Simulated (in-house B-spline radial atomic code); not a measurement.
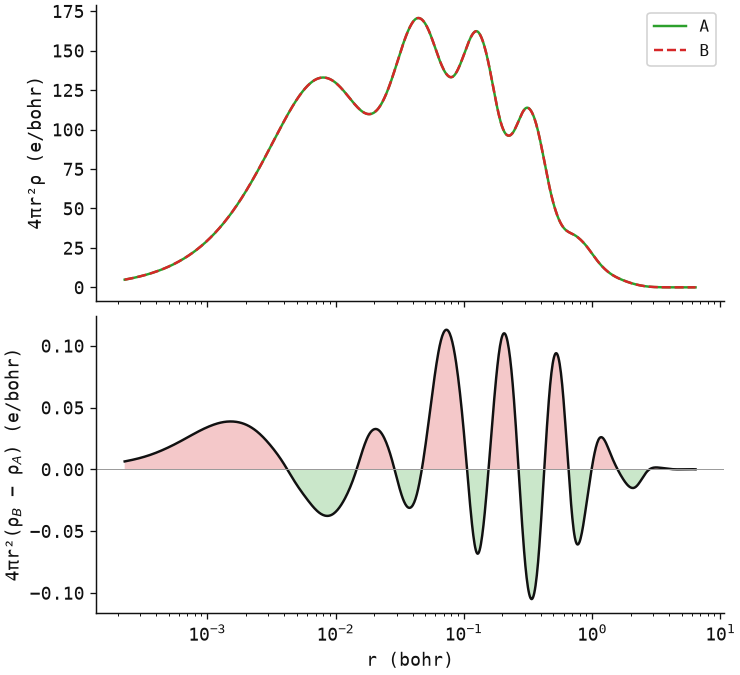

The Ra⁶⁺ ion in [Xe] 4f14 5d10 6s2 6p2 (high spin) was computed by two methods: PW91; TPSS. Both runs are scalar-relativistic, spin-polarised and spherical. Computed with an in-house B-spline radial code.

The plot shows both radial densities and the radial density of run B less that of run A; on the logarithmic r axis, areas aren't charges.

A is TPSS and B is PW91.

> How do the two densities differ?

B holds 0.036 electrons more than A where the difference is positive (most at r = 0.074 bohr) and as many fewer where it is negative (most at r = 0.34 bohr), out of 82 electrons.

Timing: of two timed runs behind this, the shorter took 0.35 s of wall time and the longer 0.54 s, on one thread (processor not recorded).
